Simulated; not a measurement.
# Molecular dynamics, with input and output: Si2NH6SCl (part 1 of 5)

System: Si2NH6SCl.
Method: RKS B3LYP-D4/STO-3G.

It belongs to a series of runs on one base structure; here: dynamics from the start. Figures and captions count atoms from 1; the log counts them from 0 in places.

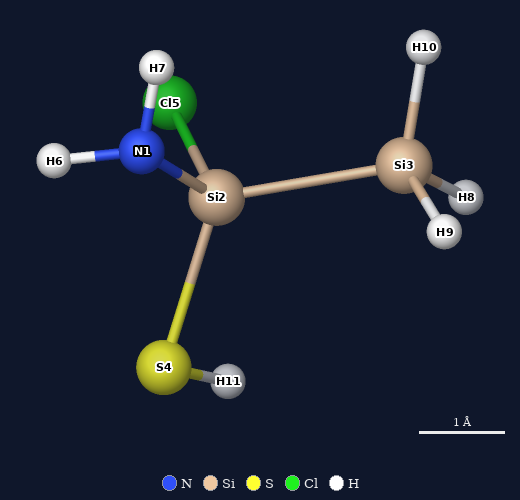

The input geometry (ball-and-stick view, seen at a tilt; atoms are numbered from 1 in the order of the input). Bond lengths as drawn: Cl–Si 2.16 Å, H–N 1.04 to 1.05 Å, H–S 1.36 Å, H–Si 1.44 Å, N–Si 1.74 Å, Si–Si 2.27 Å and S–Si 2.13 Å.

**Results in brief**

- outcome: finished
- mean temperature over the second half: 168 K
- trajectory: 400 steps, 100 fs
- ensemble: nvt_nose_hoover
- temperature in the input: 300.0 K
- time step: 0.25 fs
- potential energy (last step): −40245.3187 eV
- mean-field energy (last step): −40244.7399 eV
- largest force (length of the vector) (last step): 2.431 eV/Å
- hardware: 1 thread of Arm Neoverse V1, 24 GiB of memory available, shared host
- wall time: 14 min
- peak memory: 0.11 GiB

So short a trajectory is not equilibrated. The mean temperature stays far from the 300 K of the thermostat over the second half: the run isn't equilibrated.

**Input**
```yaml
crystal:
  periodic: [false, false, false]
  atoms:
    - { symbol: "N", position_ang: [-1.236595, 1.420693, 0.024271] }
    - { symbol: Si, position_ang: [-0.31638, 0.024925, -0.473767] }
    - { symbol: Si, position_ang: [1.281605, -0.431161, 1.075911] }
    - { symbol: S, position_ang: [-1.776132, -1.47855, -0.85802] }
    - { symbol: Cl, position_ang: [0.736398, 0.407204, -2.32395] }
    - { symbol: H, position_ang: [-1.980579, 1.720138, -0.645724] }
    - { symbol: H, position_ang: [-0.667455, 2.269807, 0.238958] }
    - { symbol: H, position_ang: [2.095446, -1.537769, 0.631028] }
    - { symbol: H, position_ang: [0.65797, -0.784692, 2.330433] }
    - { symbol: H, position_ang: [2.122871, 0.725856, 1.278491] }
    - { symbol: H, position_ang: [-0.85165, -2.393552, -1.256931] }
basis:
  gaussian: { orbitals: STO-3G }
hamiltonian:
  xc: b3lyp
  dispersion: d4
md:
  timestep: 0.25
  n_steps: 400
  ensemble: nvt_nose_hoover
  temperature: 300.0
  initial_velocities: maxwell_boltzmann
  seed: 74033
scf:
  lower_state_search: "off"
```

Launched with:
```bash
dft run input.yaml --threads 1 --pin off --max-ram 2048MiB --backend cpu --events-out ev --progress --plain --runs-dir out
```

**What the program printed**
```
Engine: dft, aarch64-unknown-linux-gnu
Functional definition: B3LYP
  parameter a0 = 0.2
  parameter ax = 0.72
  parameter ac = 0.81
  exchange = (1 - a0 - ax)*slater_x + ax*b88_x + a0*exact_x
  correlation = (1 - ac)*vwn_rpa_c + ac*lyp_c
these checks for a lower state are left out or cut short: stability, starts, cluster_reference, orbital_swaps, neighbouring_geometries, increment
609 factors; integrals over basis functions are off by at most 1.3e-5 eV
mean field evaluation 1: about -40241.3577 eV, gradient 3.0e1 eV
mean field evaluation 2: about -40240.9841 eV, gradient 3.4e1 eV
mean field evaluation 4: about -40244.9181 eV, gradient 1.0e0 eV
mean field evaluation 8: about -40244.8986 eV, gradient 6.4e-3 eV
mean field -40244.89863977 eV, -1478.9727460394 hartree, gradient 3.2e-6 eV, S^2 0.000000; 0 other end points of the search recorded, 0 dependent functions left out
the calculation of the forces begins
reference -40244.89885634 eV, -1478.9727539984 hartree; 37, 37 occupied and 10, 10 virtual orbitals, 609 factors
md step     0: t =     0.00 fs  T =   300.0 K  F+E_penalty+E_count = -40245.47654226 eV  E_kin = 0.349002 eV  conserved = -40245.12754026 eV  (12 SCF iters)
these checks for a lower state are left out or cut short: stability, starts, cluster_reference, orbital_swaps, neighbouring_geometries, increment
609 factors; integrals over basis functions are off by at most 1.3e-5 eV
mean field evaluation 16: about -40244.8964 eV, gradient 2.5e-1 eV
mean field -40244.89679851 eV, -1478.9726783746 hartree, gradient 3.9e-6 eV, S^2 0.000000; 0 other end points of the search recorded, 0 dependent functions left out
the calculation of the forces begins
reference -40244.89701494 eV, -1478.9726863282 hartree; 37, 37 occupied and 10, 10 virtual orbitals, 609 factors
md step     1: t =     0.25 fs  T =   298.5 K  F+E_penalty+E_count = -40245.47483410 eV  E_kin = 0.347297 eV  conserved = -40245.12753716 eV  (12 SCF iters)
[... from here on the SCF iterations and repeated set-up lines of each step are left out, up to the last step ...]
md step     2: t =     0.50 fs  T =   294.0 K  F+E_penalty+E_count = -40245.46958080 eV  E_kin = 0.342061 eV  conserved = -40245.12752023 eV  (12 SCF iters)
md step     3: t =     0.75 fs  T =   286.7 K  F+E_penalty+E_count = -40245.46106423 eV  E_kin = 0.333574 eV  conserved = -40245.12749072 eV  (12 SCF iters)
md step     4: t =     1.00 fs  T =   277.1 K  F+E_penalty+E_count = -40245.44976467 eV  E_kin = 0.322314 eV  conserved = -40245.12745111 eV  (12 SCF iters)
md step     5: t =     1.25 fs  T =   265.5 K  F+E_penalty+E_count = -40245.43632119 eV  E_kin = 0.308917 eV  conserved = -40245.12740481 eV  (12 SCF iters)
md step     6: t =     1.50 fs  T =   252.8 K  F+E_penalty+E_count = -40245.42147745 eV  E_kin = 0.294124 eV  conserved = -40245.12735579 eV  (12 SCF iters)
md step     7: t =     1.75 fs  T =   239.6 K  F+E_penalty+E_count = -40245.40601837 eV  E_kin = 0.278714 eV  conserved = -40245.12730822 eV  (12 SCF iters)
md step     8: t =     2.00 fs  T =   226.5 K  F+E_penalty+E_count = -40245.39070468 eV  E_kin = 0.263445 eV  conserved = -40245.12726583 eV  (12 SCF iters)
md step     9: t =     2.25 fs  T =   214.0 K  F+E_penalty+E_count = -40245.37621268 eV  E_kin = 0.248989 eV  conserved = -40245.12723178 eV  (12 SCF iters)
md step    10: t =     2.50 fs  T =   202.8 K  F+E_penalty+E_count = -40245.36308487 eV  E_kin = 0.235889 eV  conserved = -40245.12720817 eV  (12 SCF iters)
md step    11: t =     2.75 fs  T =   193.0 K  F+E_penalty+E_count = -40245.35169651 eV  E_kin = 0.224517 eV  conserved = -40245.12719596 eV  (12 SCF iters)
md step    12: t =     3.00 fs  T =   184.9 K  F+E_penalty+E_count = -40245.34224080 eV  E_kin = 0.215067 eV  conserved = -40245.12719504 eV  (12 SCF iters)
md step    13: t =     3.25 fs  T =   178.4 K  F+E_penalty+E_count = -40245.33473224 eV  E_kin = 0.207555 eV  conserved = -40245.12720382 eV  (12 SCF iters)
md step    14: t =     3.50 fs  T =   173.5 K  F+E_penalty+E_count = -40245.32902871 eV  E_kin = 0.201842 eV  conserved = -40245.12722024 eV  (12 SCF iters)
md step    15: t =     3.75 fs  T =   169.9 K  F+E_penalty+E_count = -40245.32486597 eV  E_kin = 0.197666 eV  conserved = -40245.12724146 eV  (12 SCF iters)
md step    16: t =     4.00 fs  T =   167.4 K  F+E_penalty+E_count = -40245.32190279 eV  E_kin = 0.194688 eV  conserved = -40245.12726449 eV  (12 SCF iters)
md step    17: t =     4.25 fs  T =   165.5 K  F+E_penalty+E_count = -40245.31976997 eV  E_kin = 0.192543 eV  conserved = -40245.12728625 eV  (12 SCF iters)
md step    18: t =     4.50 fs  T =   164.1 K  F+E_penalty+E_count = -40245.31811918 eV  E_kin = 0.190885 eV  conserved = -40245.12730398 eV  (12 SCF iters)
md step    19: t =     4.75 fs  T =   162.8 K  F+E_penalty+E_count = -40245.31666608 eV  E_kin = 0.189432 eV  conserved = -40245.12731564 eV  (12 SCF iters)
md step    20: t =     5.00 fs  T =   161.6 K  F+E_penalty+E_count = -40245.31522298 eV  E_kin = 0.187997 eV  conserved = -40245.12732001 eV  (12 SCF iters)
md step    21: t =     5.25 fs  T =   160.3 K  F+E_penalty+E_count = -40245.31371738 eV  E_kin = 0.186508 eV  conserved = -40245.12731679 eV  (12 SCF iters)
md step    22: t =     5.50 fs  T =   159.0 K  F+E_penalty+E_count = -40245.31219442 eV  E_kin = 0.185009 eV  conserved = -40245.12730729 eV  (12 SCF iters)
md step    23: t =     5.75 fs  T =   157.9 K  F+E_penalty+E_count = -40245.31080014 eV  E_kin = 0.183644 eV  conserved = -40245.12729361 eV  (12 SCF iters)
md step    24: t =     6.00 fs  T =   157.0 K  F+E_penalty+E_count = -40245.30974870 eV  E_kin = 0.182624 eV  conserved = -40245.12727821 eV  (12 SCF iters)
md step    25: t =     6.25 fs  T =   156.6 K  F+E_penalty+E_count = -40245.30927832 eV  E_kin = 0.182185 eV  conserved = -40245.12726451 eV  (12 SCF iters)
md step    26: t =     6.50 fs  T =   156.9 K  F+E_penalty+E_count = -40245.30959935 eV  E_kin = 0.182533 eV  conserved = -40245.12725567 eV  (12 SCF iters)
md step    27: t =     6.75 fs  T =   158.0 K  F+E_penalty+E_count = -40245.31084533 eV  E_kin = 0.183800 eV  conserved = -40245.12725415 eV  (12 SCF iters)
md step    28: t =     7.00 fs  T =   159.9 K  F+E_penalty+E_count = -40245.31303475 eV  E_kin = 0.186003 eV  conserved = -40245.12726125 eV  (12 SCF iters)
md step    29: t =     7.25 fs  T =   162.5 K  F+E_penalty+E_count = -40245.31605120 eV  E_kin = 0.189027 eV  conserved = -40245.12727681 eV  (12 SCF iters)
md step    30: t =     7.50 fs  T =   165.6 K  F+E_penalty+E_count = -40245.31964598 eV  E_kin = 0.192623 eV  conserved = -40245.12729925 eV  (12 SCF iters)
md step    31: t =     7.75 fs  T =   168.9 K  F+E_penalty+E_count = -40245.32346306 eV  E_kin = 0.196439 eV  conserved = -40245.12732531 eV  (12 SCF iters)
md step    32: t =     8.00 fs  T =   172.0 K  F+E_penalty+E_count = -40245.32708461 eV  E_kin = 0.200061 eV  conserved = -40245.12735228 eV  (12 SCF iters)
md step    33: t =     8.25 fs  T =   174.6 K  F+E_penalty+E_count = -40245.33008334 eV  E_kin = 0.203064 eV  conserved = -40245.12737621 eV  (11 SCF iters)
md step    34: t =     8.50 fs  T =   176.3 K  F+E_penalty+E_count = -40245.33207994 eV  E_kin = 0.205073 eV  conserved = -40245.12739406 eV  (12 SCF iters)
md step    35: t =     8.75 fs  T =   176.9 K  F+E_penalty+E_count = -40245.33279046 eV  E_kin = 0.205805 eV  conserved = -40245.12740377 eV  (12 SCF iters)
md step    36: t =     9.00 fs  T =   176.3 K  F+E_penalty+E_count = -40245.33205866 eV  E_kin = 0.205104 eV  conserved = -40245.12740457 eV  (12 SCF iters)
md step    37: t =     9.25 fs  T =   174.5 K  F+E_penalty+E_count = -40245.32986860 eV  E_kin = 0.202955 eV  conserved = -40245.12739698 eV  (12 SCF iters)
md step    38: t =     9.50 fs  T =   171.5 K  F+E_penalty+E_count = -40245.32633710 eV  E_kin = 0.199472 eV  conserved = -40245.12738262 eV  (11 SCF iters)
md step    39: t =     9.75 fs  T =   167.5 K  F+E_penalty+E_count = -40245.32168852 eV  E_kin = 0.194876 eV  conserved = -40245.12736392 eV  (11 SCF iters)
md step    40: t =    10.00 fs  T =   162.9 K  F+E_penalty+E_count = -40245.31621729 eV  E_kin = 0.189459 eV  conserved = -40245.12734359 eV  (11 SCF iters)
md step    41: t =    10.25 fs  T =   157.8 K  F+E_penalty+E_count = -40245.31024469 eV  E_kin = 0.183540 eV  conserved = -40245.12732434 eV  (11 SCF iters)
md step    42: t =    10.50 fs  T =   152.5 K  F+E_penalty+E_count = -40245.30407665 eV  E_kin = 0.177422 eV  conserved = -40245.12730846 eV  (11 SCF iters)
md step    43: t =    10.75 fs  T =   147.3 K  F+E_penalty+E_count = -40245.29796821 eV  E_kin = 0.171359 eV  conserved = -40245.12729759 eV  (12 SCF iters)
md step    44: t =    11.00 fs  T =   142.3 K  F+E_penalty+E_count = -40245.29209884 eV  E_kin = 0.165529 eV  conserved = -40245.12729207 eV  (12 SCF iters)
md step    45: t =    11.25 fs  T =   137.6 K  F+E_penalty+E_count = -40245.28656206 eV  E_kin = 0.160027 eV  conserved = -40245.12729187 eV  (12 SCF iters)
md step    46: t =    11.50 fs  T =   133.1 K  F+E_penalty+E_count = -40245.28136709 eV  E_kin = 0.154862 eV  conserved = -40245.12729612 eV  (12 SCF iters)
md step    47: t =    11.75 fs  T =   128.9 K  F+E_penalty+E_count = -40245.27645265 eV  E_kin = 0.149974 eV  conserved = -40245.12730331 eV  (12 SCF iters)
md step    48: t =    12.00 fs  T =   124.9 K  F+E_penalty+E_count = -40245.27170954 eV  E_kin = 0.145256 eV  conserved = -40245.12731179 eV  (12 SCF iters)
md step    49: t =    12.25 fs  T =   120.8 K  F+E_penalty+E_count = -40245.26700821 eV  E_kin = 0.140581 eV  conserved = -40245.12731964 eV  (12 SCF iters)
md step    50: t =    12.50 fs  T =   116.8 K  F+E_penalty+E_count = -40245.26222906 eV  E_kin = 0.135830 eV  conserved = -40245.12732551 eV  (12 SCF iters)
md step    51: t =    12.75 fs  T =   112.5 K  F+E_penalty+E_count = -40245.25728928 eV  E_kin = 0.130923 eV  conserved = -40245.12732702 eV  (12 SCF iters)
md step    52: t =    13.00 fs  T =   108.2 K  F+E_penalty+E_count = -40245.25217034 eV  E_kin = 0.125841 eV  conserved = -40245.12732336 eV  (12 SCF iters)
md step    53: t =    13.25 fs  T =   103.7 K  F+E_penalty+E_count = -40245.24693586 eV  E_kin = 0.120649 eV  conserved = -40245.12731384 eV  (12 SCF iters)
md step    54: t =    13.50 fs  T =    99.3 K  F+E_penalty+E_count = -40245.24174368 eV  E_kin = 0.115505 eV  conserved = -40245.12729825 eV  (12 SCF iters)
md step    55: t =    13.75 fs  T =    95.1 K  F+E_penalty+E_count = -40245.23684861 eV  E_kin = 0.110664 eV  conserved = -40245.12727706 eV  (11 SCF iters)
md step    56: t =    14.00 fs  T =    91.5 K  F+E_penalty+E_count = -40245.23259439 eV  E_kin = 0.106467 eV  conserved = -40245.12725149 eV  (11 SCF iters)
md step    57: t =    14.25 fs  T =    88.8 K  F+E_penalty+E_count = -40245.22939358 eV  E_kin = 0.103326 eV  conserved = -40245.12722353 eV  (11 SCF iters)
md step    58: t =    14.50 fs  T =    87.4 K  F+E_penalty+E_count = -40245.22769536 eV  E_kin = 0.101687 eV  conserved = -40245.12719588 eV  (12 SCF iters)
md step    59: t =    14.75 fs  T =    87.7 K  F+E_penalty+E_count = -40245.22794192 eV  E_kin = 0.101991 eV  conserved = -40245.12717183 eV  (12 SCF iters)
md step    60: t =    15.00 fs  T =    89.9 K  F+E_penalty+E_count = -40245.23051660 eV  E_kin = 0.104616 eV  conserved = -40245.12715476 eV  (12 SCF iters)
md step    61: t =    15.25 fs  T =    94.4 K  F+E_penalty+E_count = -40245.23568939 eV  E_kin = 0.109832 eV  conserved = -40245.12714800 eV  (12 SCF iters)
md step    62: t =    15.50 fs  T =   101.2 K  F+E_penalty+E_count = -40245.24356603 eV  E_kin = 0.117743 eV  conserved = -40245.12715387 eV  (12 SCF iters)
md step    63: t =    15.75 fs  T =   110.2 K  F+E_penalty+E_count = -40245.25405029 eV  E_kin = 0.128251 eV  conserved = -40245.12717361 eV  (12 SCF iters)
md step    64: t =    16.00 fs  T =   121.2 K  F+E_penalty+E_count = -40245.26682594 eV  E_kin = 0.141042 eV  conserved = -40245.12720679 eV  (12 SCF iters)
md step    65: t =    16.25 fs  T =   133.7 K  F+E_penalty+E_count = -40245.28136447 eV  E_kin = 0.155592 eV  conserved = -40245.12725120 eV  (12 SCF iters)
md step    66: t =    16.50 fs  T =   147.2 K  F+E_penalty+E_count = -40245.29695978 eV  E_kin = 0.171197 eV  conserved = -40245.12730268 eV  (12 SCF iters)
md step    67: t =    16.75 fs  T =   160.8 K  F+E_penalty+E_count = -40245.31278904 eV  E_kin = 0.187041 eV  conserved = -40245.12735719 eV  (11 SCF iters)
md step    68: t =    17.00 fs  T =   173.9 K  F+E_penalty+E_count = -40245.32798630 eV  E_kin = 0.202263 eV  conserved = -40245.12740907 eV  (12 SCF iters)
md step    69: t =    17.25 fs  T =   185.7 K  F+E_penalty+E_count = -40245.34172666 eV  E_kin = 0.216042 eV  conserved = -40245.12745342 eV  (12 SCF iters)
md step    70: t =    17.50 fs  T =   195.7 K  F+E_penalty+E_count = -40245.35330292 eV  E_kin = 0.227674 eV  conserved = -40245.12748633 eV  (12 SCF iters)
md step    71: t =    17.75 fs  T =   203.4 K  F+E_penalty+E_count = -40245.36218710 eV  E_kin = 0.236633 eV  conserved = -40245.12750540 eV  (12 SCF iters)
md step    72: t =    18.00 fs  T =   208.5 K  F+E_penalty+E_count = -40245.36806865 eV  E_kin = 0.242609 eV  conserved = -40245.12750994 eV  (12 SCF iters)
md step    73: t =    18.25 fs  T =   211.0 K  F+E_penalty+E_count = -40245.37086601 eV  E_kin = 0.245516 eV  conserved = -40245.12750090 eV  (12 SCF iters)
md step    74: t =    18.50 fs  T =   211.0 K  F+E_penalty+E_count = -40245.37071253 eV  E_kin = 0.245485 eV  conserved = -40245.12748077 eV  (12 SCF iters)
md step    75: t =    18.75 fs  T =   208.7 K  F+E_penalty+E_count = -40245.36791997 eV  E_kin = 0.242824 eV  conserved = -40245.12745220 eV  (12 SCF iters)
md step    76: t =    19.00 fs  T =   204.6 K  F+E_penalty+E_count = -40245.36293039 eV  E_kin = 0.237970 eV  conserved = -40245.12741935 eV  (12 SCF iters)
md step    77: t =    19.25 fs  T =   198.9 K  F+E_penalty+E_count = -40245.35625815 eV  E_kin = 0.231433 eV  conserved = -40245.12738550 eV  (11 SCF iters)
md step    78: t =    19.50 fs  T =   192.3 K  F+E_penalty+E_count = -40245.34843621 eV  E_kin = 0.223742 eV  conserved = -40245.12735351 eV  (11 SCF iters)
md step    79: t =    19.75 fs  T =   185.2 K  F+E_penalty+E_count = -40245.33996947 eV  E_kin = 0.215399 eV  conserved = -40245.12732559 eV  (11 SCF iters)
md step    80: t =    20.00 fs  T =   177.8 K  F+E_penalty+E_count = -40245.33129991 eV  E_kin = 0.206846 eV  conserved = -40245.12730303 eV  (11 SCF iters)
md step    81: t =    20.25 fs  T =   170.6 K  F+E_penalty+E_count = -40245.32278552 eV  E_kin = 0.198440 eV  conserved = -40245.12728627 eV  (11 SCF iters)
md step    82: t =    20.50 fs  T =   163.7 K  F+E_penalty+E_count = -40245.31469248 eV  E_kin = 0.190446 eV  conserved = -40245.12727499 eV  (11 SCF iters)
md step    83: t =    20.75 fs  T =   157.3 K  F+E_penalty+E_count = -40245.30719875 eV  E_kin = 0.183045 eV  conserved = -40245.12726857 eV  (11 SCF iters)
md step    84: t =    21.00 fs  T =   151.6 K  F+E_penalty+E_count = -40245.30040572 eV  E_kin = 0.176339 eV  conserved = -40245.12726584 eV  (11 SCF iters)
md step    85: t =    21.25 fs  T =   146.5 K  F+E_penalty+E_count = -40245.29435618 eV  E_kin = 0.170372 eV  conserved = -40245.12726549 eV  (11 SCF iters)
md step    86: t =    21.50 fs  T =   142.0 K  F+E_penalty+E_count = -40245.28905500 eV  E_kin = 0.165151 eV  conserved = -40245.12726586 eV  (11 SCF iters)
md step    87: t =    21.75 fs  T =   138.1 K  F+E_penalty+E_count = -40245.28449267 eV  E_kin = 0.160667 eV  conserved = -40245.12726659 eV  (11 SCF iters)
md step    88: t =    22.00 fs  T =   134.9 K  F+E_penalty+E_count = -40245.28066374 eV  E_kin = 0.156917 eV  conserved = -40245.12726566 eV  (11 SCF iters)
md step    89: t =    22.25 fs  T =   132.3 K  F+E_penalty+E_count = -40245.27758819 eV  E_kin = 0.153923 eV  conserved = -40245.12726225 eV  (11 SCF iters)
md step    90: t =    22.50 fs  T =   130.4 K  F+E_penalty+E_count = -40245.27532462 eV  E_kin = 0.151744 eV  conserved = -40245.12725603 eV  (11 SCF iters)
md step    91: t =    22.75 fs  T =   129.4 K  F+E_penalty+E_count = -40245.27397700 eV  E_kin = 0.150483 eV  conserved = -40245.12724711 eV  (11 SCF iters)
md step    92: t =    23.00 fs  T =   129.2 K  F+E_penalty+E_count = -40245.27369234 eV  E_kin = 0.150288 eV  conserved = -40245.12723636 eV  (11 SCF iters)
md step    93: t =    23.25 fs  T =   130.1 K  F+E_penalty+E_count = -40245.27464660 eV  E_kin = 0.151333 eV  conserved = -40245.12722511 eV  (11 SCF iters)
md step    94: t =    23.50 fs  T =   132.2 K  F+E_penalty+E_count = -40245.27702063 eV  E_kin = 0.153798 eV  conserved = -40245.12721617 eV  (11 SCF iters)
md step    95: t =    23.75 fs  T =   135.7 K  F+E_penalty+E_count = -40245.28096307 eV  E_kin = 0.157831 eV  conserved = -40245.12721118 eV  (11 SCF iters)
md step    96: t =    24.00 fs  T =   140.6 K  F+E_penalty+E_count = -40245.28655405 eV  E_kin = 0.163508 eV  conserved = -40245.12721358 eV  (11 SCF iters)
md step    97: t =    24.25 fs  T =   146.8 K  F+E_penalty+E_count = -40245.29376348 eV  E_kin = 0.170801 eV  conserved = -40245.12722379 eV  (11 SCF iters)
md step    98: t =    24.50 fs  T =   154.3 K  F+E_penalty+E_count = -40245.30242827 eV  E_kin = 0.179545 eV  conserved = -40245.12724295 eV  (11 SCF iters)
md step    99: t =    24.75 fs  T =   162.8 K  F+E_penalty+E_count = -40245.31224131 eV  E_kin = 0.189437 eV  conserved = -40245.12727040 eV  (11 SCF iters)
md step   100: t =    25.00 fs  T =   172.0 K  F+E_penalty+E_count = -40245.32276580 eV  E_kin = 0.200041 eV  conserved = -40245.12730363 eV  (12 SCF iters)
md step   101: t =    25.25 fs  T =   181.2 K  F+E_penalty+E_count = -40245.33347357 eV  E_kin = 0.210833 eV  conserved = -40245.12733901 eV  (12 SCF iters)
md step   102: t =    25.50 fs  T =   190.2 K  F+E_penalty+E_count = -40245.34380158 eV  E_kin = 0.221255 eV  conserved = -40245.12737247 eV  (12 SCF iters)
md step   103: t =    25.75 fs  T =   198.4 K  F+E_penalty+E_count = -40245.35321731 eV  E_kin = 0.230778 eV  conserved = -40245.12739970 eV  (12 SCF iters)
md step   104: t =    26.00 fs  T =   205.4 K  F+E_penalty+E_count = -40245.36128284 eV  E_kin = 0.238966 eV  conserved = -40245.12741776 eV  (12 SCF iters)
md step   105: t =    26.25 fs  T =   211.1 K  F+E_penalty+E_count = -40245.36770321 eV  E_kin = 0.245525 eV  conserved = -40245.12742495 eV  (11 SCF iters)
md step   106: t =    26.50 fs  T =   215.2 K  F+E_penalty+E_count = -40245.37235284 eV  E_kin = 0.250329 eV  conserved = -40245.12742143 eV  (12 SCF iters)
md step   107: t =    26.75 fs  T =   217.8 K  F+E_penalty+E_count = -40245.37527427 eV  E_kin = 0.253417 eV  conserved = -40245.12740899 eV  (12 SCF iters)
md step   108: t =    27.00 fs  T =   219.2 K  F+E_penalty+E_count = -40245.37665158 eV  E_kin = 0.254969 eV  conserved = -40245.12739065 eV  (12 SCF iters)
md step   109: t =    27.25 fs  T =   219.4 K  F+E_penalty+E_count = -40245.37676424 eV  E_kin = 0.255260 eV  conserved = -40245.12736989 eV  (12 SCF iters)
md step   110: t =    27.50 fs  T =   218.9 K  F+E_penalty+E_count = -40245.37593181 eV  E_kin = 0.254605 eV  conserved = -40245.12735054 eV  (12 SCF iters)
md step   111: t =    27.75 fs  T =   217.7 K  F+E_penalty+E_count = -40245.37445788 eV  E_kin = 0.253306 eV  conserved = -40245.12733535 eV  (12 SCF iters)
md step   112: t =    28.00 fs  T =   216.3 K  F+E_penalty+E_count = -40245.37258505 eV  E_kin = 0.251601 eV  conserved = -40245.12732617 eV  (12 SCF iters)
```
